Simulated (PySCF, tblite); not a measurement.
**C7H13AlO2: geometry, infrared bands and NMR shifts**

What infrared bands and NMR shifts should C7H13AlO2 (`CC(C)/C=[CH]/[Al]1[O]CC[O]1`) show?

Computed with tblite 0.8.0 and PySCF 2.14.0, with density-fitted response routines of our own, on a single molecule in the gas phase. Atoms count from 0, in the outputs and in this text.

**1. Starting geometry**

23 atoms, charge 0, multiplicity 1; geometry from: force field or distance geometry start.

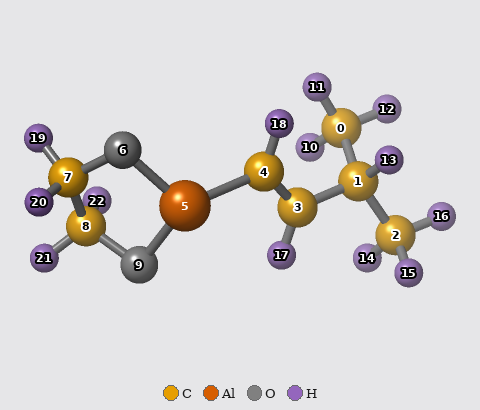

The starting geometry (carbon amber, aluminium orange, oxygen grey, hydrogen purple), atoms numbered.

**2. Optimising the geometry with GFN2-xTB**

What the job is given:

```
{"job": {"kind": "relax", "xc": "GFN2-xTB", "basis": "xTB"}, "charge": 0, "multiplicity": 1}
C     -2.532600    -1.282700    -0.182800
C     -2.357000     0.160100     0.313000
C     -3.270700     1.108900    -0.430100
C     -0.912600     0.593900     0.162100
C      0.049600     0.083400     0.961600
Al     1.925200     0.649800     0.757400
O      3.226900    -0.520000     1.172100
C      4.017500    -0.487500     0.009500
C      3.267800     0.108600    -1.216500
O      2.474000     1.217700    -0.846800
H     -2.262600    -1.359500    -1.256000
H     -1.916600    -1.985900     0.407000
H     -3.606700    -1.588800    -0.055500
H     -2.623900     0.194400     1.397400
H     -3.059000     1.108900    -1.520200
H     -3.154900     2.149500    -0.039700
H     -4.339200     0.820400    -0.279300
H     -0.655600     1.329000    -0.575600
H     -0.181700    -0.648500     1.723000
H      4.343400    -1.523500    -0.233500
H      4.922800     0.114800     0.210800
H      4.008800     0.439700    -1.971200
H      2.632400    -0.655600    -1.694000
```

The run is started by

```console
> OMP_NUM_THREADS=1 python probes_run.py task.json out
```

The driver reads the jobs from task.json and runs them one after another.

The program printed:

```text
step      E/eV     max force
  0    -839.22566    1.845
  1    -839.41661    1.256
  2    -839.51482    0.805
  3    -839.54646    0.711
  4    -839.57128    0.311
  5    -839.58108    0.290
  6    -839.59526    0.333
  7    -839.60691    0.342
  8    -839.61848    0.277
  9    -839.62605    0.230
 10    -839.63421    0.247
 11    -839.64476    0.328
 12    -839.65804    0.385
 13    -839.67065    0.276
 14    -839.68062    0.218
 15    -839.68898    0.235
 16    -839.69970    0.352
 17    -839.71235    0.345
 18    -839.72403    0.227
 19    -839.73529    0.235
 20    -839.74762    0.345
 21    -839.76264    0.457
 22    -839.77874    0.378
 23    -839.79157    0.218
 24    -839.80022    0.194
 25    -839.80812    0.215
 26    -839.81365    0.317
 27    -839.82451    0.226
 28    -839.83213    0.189
 29    -839.84132    0.198
 30    -839.84583    0.207
 31    -839.85470    0.167
 32    -839.85999    0.129
 33    -839.86432    0.151
 34    -839.86766    0.205
 35    -839.87113    0.134
 36    -839.87474    0.106
 37    -839.87613    0.093
 38    -839.87793    0.076
 39    -839.87939    0.076
 40    -839.88117    0.085
 41    -839.88324    0.106
 42    -839.88573    0.121
 43    -839.88840    0.139
 44    -839.89125    0.135
 45    -839.89431    0.111
 46    -839.89762    0.119
 47    -839.90121    0.165
 48    -839.90478    0.136
 49    -839.90775    0.095
 50    -839.90990    0.094
 51    -839.91156    0.103
 52    -839.91320    0.103
 53    -839.91467    0.157
 54    -839.91708    0.132
 55    -839.92022    0.127
 56    -839.92418    0.171
 57    -839.92784    0.165
 58    -839.93282    0.146
 59    -839.93685    0.112
 60    -839.94001    0.103
 61    -839.94251    0.114
 62    -839.94458    0.125
 63    -839.94694    0.130
 64    -839.94937    0.104
 65    -839.95247    0.084
 66    -839.95386    0.073
 67    -839.95569    0.072
 68    -839.95679    0.071
 69    -839.95793    0.069
 70    -839.95908    0.081
 71    -839.96043    0.070
 72    -839.96196    0.077
 73    -839.96363    0.093
 74    -839.96506    0.092
 75    -839.96603    0.077
 76    -839.96669    0.054
 77    -839.96734    0.066
 78    -839.96819    0.075
 79    -839.96930    0.079
 80    -839.97021    0.053
 81    -839.97102    0.048
 82    -839.97182    0.055
 83    -839.97268    0.083
 84    -839.97347    0.086
 85    -839.97410    0.056
 86    -839.97455    0.047
 87    -839.97489    0.040
 88    -839.97519    0.041
 89    -839.97552    0.044
 90    -839.97588    0.044
 91    -839.97628    0.052
 92    -839.97668    0.046
 93    -839.97714    0.059
 94    -839.97769    0.062
 95    -839.97834    0.063
 96    -839.97904    0.066
 97    -839.97968    0.073
 98    -839.98018    0.054
 99    -839.98060    0.049
100    -839.98092    0.045
101    -839.98121    0.039
102    -839.98144    0.034
103    -839.98168    0.027
104    -839.98191    0.032
105    -839.98208    0.025
106    -839.98220    0.023
107    -839.98231    0.021
108    -839.98246    0.029
109    -839.98265    0.035
110    -839.98285    0.027
111    -839.98300    0.021
112    -839.98310    0.023
113    -839.98317    0.020
114    -839.98325    0.016
115    -839.98333    0.016
116    -839.98341    0.019
117    -839.98348    0.020
118    -839.98357    0.022
119    -839.98369    0.023
120    -839.98383    0.025
121    -839.98400    0.026
122    -839.98419    0.031
123    -839.98444    0.032
124    -839.98478    0.048
125    -839.98524    0.057
126    -839.98577    0.070
127    -839.98625    0.074
128    -839.98660    0.050
129    -839.98677    0.038
130    -839.98688    0.024
131    -839.98694    0.016
132    -839.98701    0.014
133    -839.98706    0.019
134    -839.98712    0.019
135    -839.98716    0.016
136    -839.98720    0.011
137    -839.98723    0.012
138    -839.98725    0.013
139    -839.98727    0.010
140    -839.98728    0.007
```

Along the way: (not every step is listed)

```csv
step,energy from step 0 (eV),largest force (eV/Å)
0,0.0000,1.8454
1,-0.1910,1.2558
2,-0.2892,0.8053
3,-0.3208,0.7107
4,-0.3456,0.3106
5,-0.3554,0.2901
6,-0.3696,0.3330
7,-0.3813,0.3419
8,-0.3928,0.2774
20,-0.5220,0.3455
32,-0.6343,0.1288
44,-0.6656,0.1353
56,-0.6985,0.1707
68,-0.7311,0.0714
80,-0.7446,0.0531
92,-0.7510,0.0460
104,-0.7563,0.0324
116,-0.7578,0.0193
128,-0.7609,0.0496
135,-0.7615,0.0161
136,-0.7615,0.0114
137,-0.7616,0.0124
138,-0.7616,0.0131
139,-0.7616,0.0101
140,-0.7616,0.0066
```

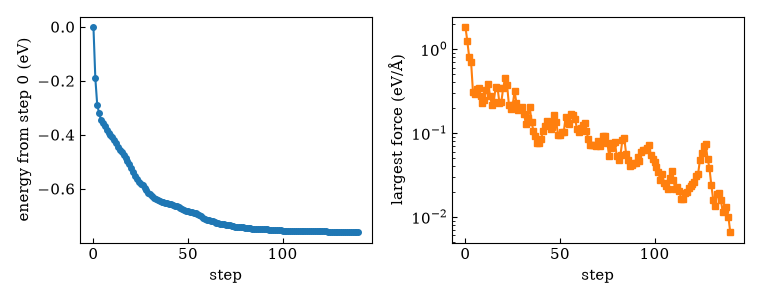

Energy and largest force along the relaxation.

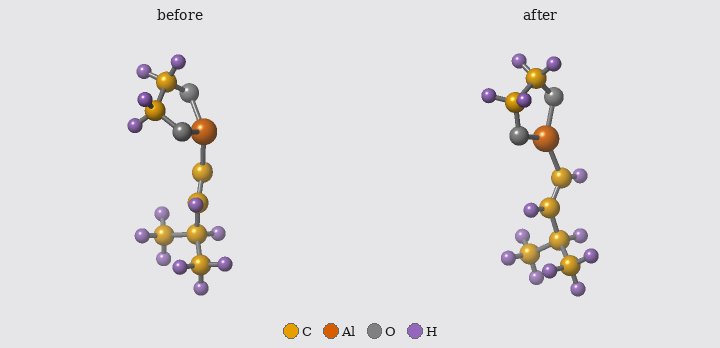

Before and after, at one scale.

Distances of close pairs at the start and the end, largest changes first:

```csv
bond,before (Å),after (Å),change (Å)
Al5–O6,1.799,1.707,-0.092
Al5–O9,1.788,1.709,-0.079
C0–H12,1.124,1.088,-0.036
C2–H15,1.117,1.088,-0.030
C2–H16,1.117,1.088,-0.029
C4–Al5,1.970,1.946,-0.024
C2–H14,1.110,1.088,-0.023
C0–H10,1.109,1.088,-0.022
```

The final coordinates are the input of the step that follows.

**3. Infrared spectrum with GFN2-xTB**

What the job is given:

```
{"job": {"kind": "ir", "xc": "GFN2-xTB", "basis": "xTB"}, "charge": 0, "multiplicity": 1}
C     -3.173205    -1.232869    -0.159585
C     -2.514689     0.042724     0.373045
C     -3.187803     1.279062    -0.224765
C     -1.054577     0.036360     0.024925
C     -0.056841    -0.090684     0.896843
Al     1.779707    -0.070902     0.254846
O      3.292809    -0.252310     1.022950
C      4.346493    -0.152395     0.103429
C      3.789290     0.141731    -1.337783
O      2.387300     0.166900    -1.324537
H     -3.059959    -1.295525    -1.239551
H     -2.715496    -2.112750     0.286854
H     -4.234837    -1.235137     0.077498
H     -2.626733     0.066937     1.462824
H     -3.108525     1.265670    -1.309700
H     -2.716322     2.187051     0.144741
H     -4.241553     1.302426     0.044237
H     -0.836291     0.136748    -1.032169
H     -0.284270    -0.194808     1.954379
H      4.906289    -1.093233     0.097890
H      5.017467     0.655119     0.413891
H      4.160151     1.111258    -1.685523
H      4.126842    -0.634387    -2.032402
```

The program printed:

```text
mode    cm-1     km/mol
  1      28.3      0.02
  2      38.8      0.04
  3      51.8      0.37
  4      73.6      0.00
  5      89.6      0.01
  6     136.5      0.72
  7     160.7      3.93
  8     198.6      0.07
  9     212.8      0.75
 10     252.3      2.03
 11     292.6     41.18
 12     350.2      5.80
 13     371.3     15.36
 14     405.6     29.54
 15     474.8     36.65
 16     611.5      3.47
 17     637.2      0.39
 18     714.5     19.46
 19     716.5    154.10
 20     820.4    180.66
 21     855.0      0.90
 22     884.8      7.87
 23     897.8     18.96
 24     948.4      2.21
 25     972.2      9.36
 26     984.3      0.15
 27    1021.6     15.88
 28    1066.7    243.36
 29    1073.1      3.67
 30    1089.7      1.26
 31    1091.9      3.88
 32    1128.8      3.11
 33    1176.2      3.92
 34    1195.5     13.45
 35    1205.4      0.07
 36    1216.6      4.33
 37    1270.5      1.32
 38    1305.5      6.12
 39    1305.8      2.95
 40    1313.1      0.14
 41    1323.6      5.23
 42    1402.0      3.12
 43    1415.8      0.74
 44    1471.3      0.01
 45    1490.6      5.31
 46    1492.9      1.84
 47    1494.4      0.03
 48    1501.4      3.15
 49    1505.8      4.38
 50    1634.9     30.22
 51    2899.1      0.08
 52    2917.3     98.18
 53    2921.1     23.54
 54    2928.4    119.88
 55    2930.8     34.07
 56    2978.7     47.74
 57    3024.6      8.73
 58    3028.7      4.14
 59    3030.7      7.48
 60    3033.7    102.43
 61    3036.9     55.21
 62    3039.0     38.32
 63    3039.8     35.61
```

Which atoms move in the most intense modes:

```csv
cm⁻¹,km/mol,atoms
716,154.1,"O6 33 %, Al5 27 %, O9 20 %"
820,180.7,"Al5 46 %, C4 16 %, O9 11 %"
1067,243.4,"C8 33 %, C7 24 %, O9 23 %, O6 16 %"
2917,98.2,"H22 28 %, H20 26 %, H19 20 %, H21 17 %"
2928,119.9,"H21 25 %, H20 25 %, H22 23 %, H19 22 %"
2979,47.7,H18 92 %
3034,102.4,"H16 37 %, H12 34 %"
3037,55.2,"H11 37 %, H15 28 %, H10 17 %"
```

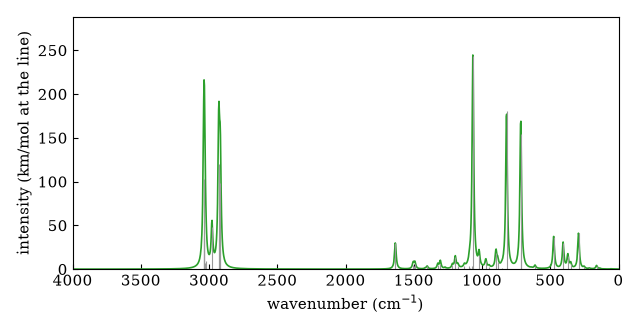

The infrared spectrum from these modes, unscaled. Lines are broadened to a width of 14 cm⁻¹ (Lorentzian).

**4. Shielding tensors: PBE0/pcSseg-1**

Settings changed since step 3:

```diff
@@ -1,2 +1,2 @@
-{"job": {"kind": "ir", "xc": "GFN2-xTB", "basis": "xTB"}, "charge": 0, "multiplicity": 1}
+{"job": {"kind": "nmr", "xc": "PBE0", "basis": "pcSseg-1"}, "charge": 0, "multiplicity": 1}
 C     -3.173205    -1.232869    -0.159585
```

Level: GIAO PBE0/pcSseg-1 NMR shielding, non-relativistic, gas phase.

The program printed:

```text
coarse grid: 19464 points
cycle   1  E = -666.5484908560  dE =  1.199e+00  |g| = 1.049e+00  |ddm| = 4.222e+00
cycle   2  E = -666.2573263258  dE =  2.912e-01  |g| = 1.632e+00  |ddm| = 1.905e+00
cycle   3  E = -666.7585286859  dE = -5.012e-01  |g| = 1.373e-01  |ddm| = 1.280e+00
cycle   4  E = -666.7620735305  dE = -3.545e-03  |g| = 5.459e-02  |ddm| = 1.411e-01
cycle   5  E = -666.7628177094  dE = -7.442e-04  |g| = 1.081e-02  |ddm| = 4.811e-02
cycle   6  E = -666.7628364687  dE = -1.876e-05  |g| = 6.106e-03  |ddm| = 1.219e-02
cycle   7  E = -666.7628458646  dE = -9.396e-06  |g| = 7.810e-04  |ddm| = 5.424e-03
final grid: 182600 points
cycle   8  E = -666.8445420039  dE = -3.517e-05  |g| = 1.485e-02  |ddm| = 3.103e-02
cycle   9  E = -666.8444939959  dE =  4.801e-05  |g| = 2.177e-02  |ddm| = 2.417e-02
cycle  10  E = -666.8445870762  dE = -9.308e-05  |g| = 1.876e-03  |ddm| = 1.471e-02
cycle  11  E = -666.8445878403  dE = -7.642e-07  |g| = 2.187e-04  |ddm| = 1.485e-03
cycle  12  E = -666.8445878479  dE = -7.628e-09  |g| = 1.270e-04  |ddm| = 2.527e-04
cycle  13  E = -666.8445878513  dE = -3.324e-09  |g| = 4.252e-05  |ddm| = 1.266e-04
cycle  14  E = -666.8445878517  dE = -4.486e-10  |g| = 7.921e-06  |ddm| = 4.689e-05
converged SCF energy = -666.8445878517

GIAO shielding tensors (ppm)
atom      isotropic    diamagn.    paramagn.     s11        s22        s33       span
  0 C      161.560     247.043     -85.483    143.933    155.813    184.934     41.001
  1 C      141.488     246.622    -105.133    127.848    135.560    161.057     33.209
  2 C      162.779     247.184     -84.405    149.578    153.617    185.142     35.564
  3 C        6.303     259.130    -252.828   -137.338     18.821    137.425    274.763
  4 C       66.605     258.047    -191.442    -29.668     62.695    166.787    196.455
  5 Al     414.325     800.534    -386.209    338.040    378.346    526.588    188.548
  6 O      293.427     404.285    -110.859    177.057    329.132    374.091    197.034
  7 C      119.643     239.773    -120.131     92.033    106.239    160.656     68.623
  8 C      120.084     237.675    -117.592     93.185    105.932    161.134     67.949
  9 O      297.965     404.251    -106.286    180.931    336.117    376.847    195.916
 10 H       30.782      30.364       0.418     27.722     29.141     35.482      7.760
 11 H       30.596      30.250       0.346     26.416     28.802     36.569     10.154
 12 H       30.580      28.558       2.023     26.578     27.958     37.205     10.626
 13 H       29.483      33.221      -3.738     27.362     27.980     33.105      5.742
 14 H       30.785      30.355       0.430     27.701     29.086     35.567      7.866
 15 H       30.542      30.244       0.298     26.440     28.567     36.618     10.177
 16 H       30.592      28.543       2.049     26.552     28.008     37.216     10.665
 17 H       24.919      37.143     -12.223     20.088     23.640     31.030     10.941
 18 H       25.923      34.169      -8.246     24.039     24.828     28.901      4.862
 19 H       27.392      26.844       0.548     22.911     25.820     33.445     10.534
 20 H       27.399      26.626       0.774     23.079     25.820     33.299     10.219
 21 H       27.426      27.577      -0.151     22.802     25.924     33.551     10.749
 22 H       27.432      27.454      -0.022     23.001     25.922     33.373     10.373
```

It took 60 s on 1 thread of Arm Neoverse V1, shared host; peak memory 1 GiB.

Shifts follow as δ = σ(reference) − σ, with reference shieldings (ppm) from runs at the same level and on the same kind of geometry: 1H TMS 31.72, 13C TMS 186.9, 17O H2O 336.1, 27Al AlH4- 490.0. The references are single molecules in the gas phase, so shifts against H2O, NH3, PH3, H3PO4 or CFCl3 are not on the usual liquid scales and can be off by tens of ppm. Shifts against hydride references such as AlH4− lie on their own scale. Atoms listed in one row are averaged.

```csv
atoms,environment,σ (ppm),δ (ppm)
C3,alkene CH,6.3,180.6
C4,alkene CH,66.6,120.3
"C7, C8",sp3 CH2 bonded to O,119.9,67.1
C1,allylic sp3 CH,141.5,45.4
"C0, C2",methyl carbon,162.2,24.8
H17,hydrogen on an alkene CH,24.92,6.80
H18,hydrogen on an alkene CH,25.92,5.79
"H19, H20, H21, H22",hydrogen on an sp3 CH2 bonded to O,27.41,4.30
H13,hydrogen on an allylic sp3 CH,29.48,2.23
"H10, H11, H12, H14, H15, H16",hydrogen on a methyl carbon,30.65,1.07
Al5,"aluminium bonded to C, 2 O, in a 5-membered ring",414.3,75.6
"O6, O9","oxygen bonded to C, Al, in a 5-membered ring",295.7,40.4
```

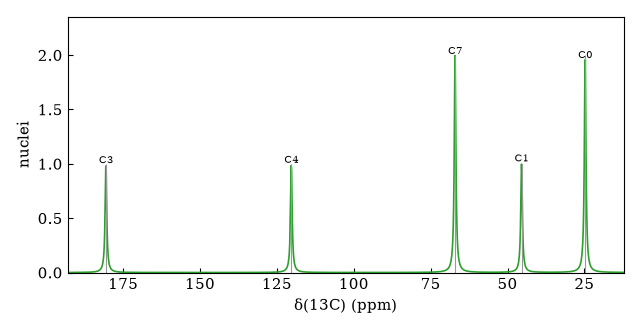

13C lines at the computed shifts, without couplings. Lines are broadened to a width of 0.62 ppm (Lorentzian).

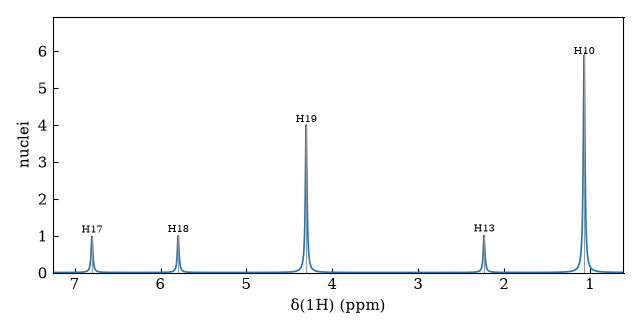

1H lines at the computed shifts, without couplings. Lines are broadened to a width of 0.02 ppm (Lorentzian).

Charges from the same density, by scheme (e):

```csv
atoms,Mulliken,IAO,Hirshfeld,ESP fit
"C0, C2",-0.21,-0.42,-0.12,-0.63
C1,-0.34,-0.10,-0.02,0.60
C3,-0.08,-0.08,-0.01,0.00
C4,-0.46,-0.52,-0.20,-0.88
Al5,1.16,1.22,0.63,1.35
"O6, O9",-0.70,-0.67,-0.33,-0.69
"C7, C8",0.06,-0.07,-0.01,0.16
```

ESP fit charges:

C0 -0.63; C1 0.60; C2 -0.64; C3 0.00; C4 -0.88; Al5 1.35; O6 -0.71; C7 0.19; C8 0.13; O9 -0.67; H10 0.15; H11 0.15; H12 0.15; H13 -0.03; H14 0.16; H15 0.14; H16 0.15; H17 0.07; H18 0.25; H19 0.01; H20 0.02; H21 0.02; H22 0.03

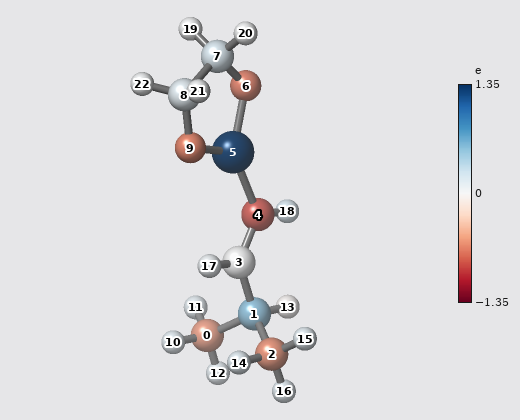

ESP fit charges, as colours on the atoms.

Mayer bond orders: C0–C1 1.02, C1–C2 1.02, C1–C3 0.97, C3–C4 1.85, C4–Al5 0.92, Al5–O6 0.91, O6–C7 0.91, C7–C8 1.00, C8–O9 0.91, O9–Al5 0.90.

Ring of atoms Al5, O6, C7, C8, O9: NICS(0) -5.1, NICS(1) -1.6, NICS(1)zz -3.0 ppm (means of both faces).

**5. Outcome**

| quantity | value |
| --- | --- |
| strongest single infrared mode (GFN2-xTB) | 1067 cm⁻¹, 243 km/mol |
| zero-point energy (GFN2-xTB) | 117.5 kcal/mol |
| 13C shifts against TMS (PBE0/pcSseg-1, means over atoms taken as alike) | 180.6, 120.3, 67.1, 45.4, 24.8 ppm |
| 1H shifts against TMS (PBE0/pcSseg-1, means over atoms taken as alike) | 6.80, 5.79, 4.30, 2.23, 1.07 ppm |
| 27Al shifts against AlH4- (PBE0/pcSseg-1) | 75.6 ppm |
| 17O shifts against H2O (PBE0/pcSseg-1, means over atoms taken as alike) | 40.4 ppm |

In words: Relaxing lowered the energy by 0.762 eV in 140 steps; the close pair that moved most is Al5–O6, from 1.799 to 1.707 Å. All 63 modes are real, so the xTB geometry is a minimum. The strongest single mode, at 1067 cm⁻¹, moves mainly C8, C7 and O9. GFN2-xTB is a fitted tight-binding method: band positions and strengths are rough. Its intensities can rank the bands wrongly. At PBE0/pcSseg-1: The widest tensor belongs to C3: span 275 ppm, with a paramagnetic part of -253 ppm.
